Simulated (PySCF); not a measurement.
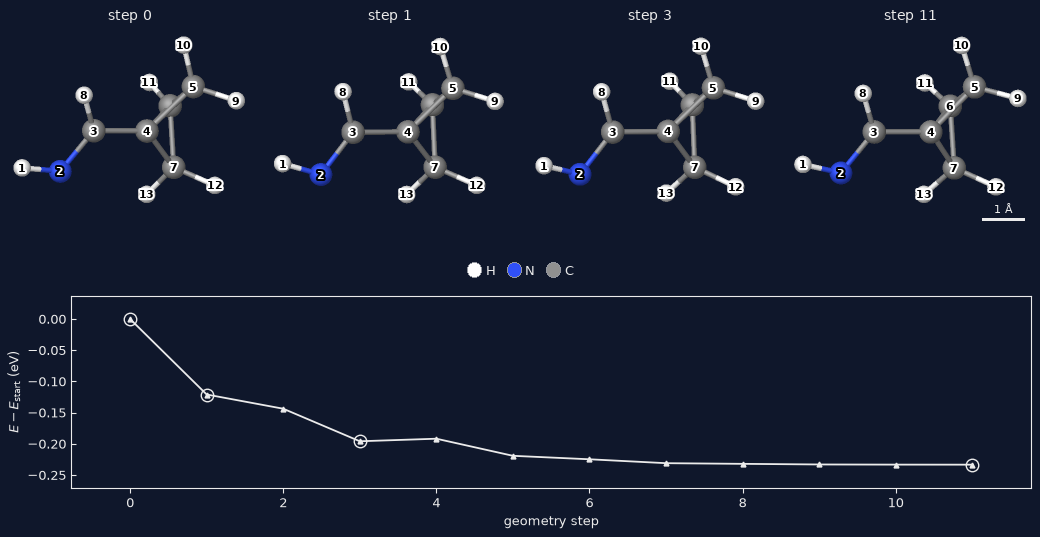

Frames of a relaxation of C5H7N, marked on the history of the run. Style: ball-and-stick. Shown at a tilt.

The start comes from GFN2-xTB. Its atoms were then displaced at random by about 0.01 Å.

Computed with PBE0-D3(BJ)/def2-SVP geometry optimisation, gas phase in PySCF 2.14.0, density-fitted response routines. 

Question: Describe the path.

Answer: The energy falls by 0.233 eV in 11 geometry steps. The atom that moves furthest after the best rigid fit is H11 (0.14 Å). By element the largest moves are H 0.14 Å, C 0.09 Å, N 0.04 Å. Among the contacts that change: C3–C4 1.391 → 1.457 Å, C4–C6 1.548 → 1.500 Å, C4–C5 1.532 → 1.497 Å, C6–H11 1.063 → 1.089 Å. Bond angles that change, for instance: H1–N2–C3 114.8° → 110.1°, C3–C4–C6 132.2° → 127.8°, C3–C4–C7 132.6° → 128.7°. From step 0 to 1: N2 moves most (0.21 Å), energy −0.121 eV. From step 1 to 3: H1 moves most (0.11 Å), energy −0.075 eV. From step 3 to 11: H1 moves most (0.22 Å), energy −0.037 eV.

```tsv
step	E − E(0), eV
0	0.0000
1	-0.1209
2	-0.1437
3	-0.1958
4	-0.1917
5	-0.2191
6	-0.2247
7	-0.2309
8	-0.2320
9	-0.2330
10	-0.2332
11	-0.2333
```

Run time: the PBE0-D3(BJ)/def2-SVP geometry optimisation behind this (13 atoms in its input) needed 50 s of wall time on one thread of Intel Xeon Platinum 8559C, with a peak memory of 0.51 GiB. The host was shared with other jobs, which can slow a run.
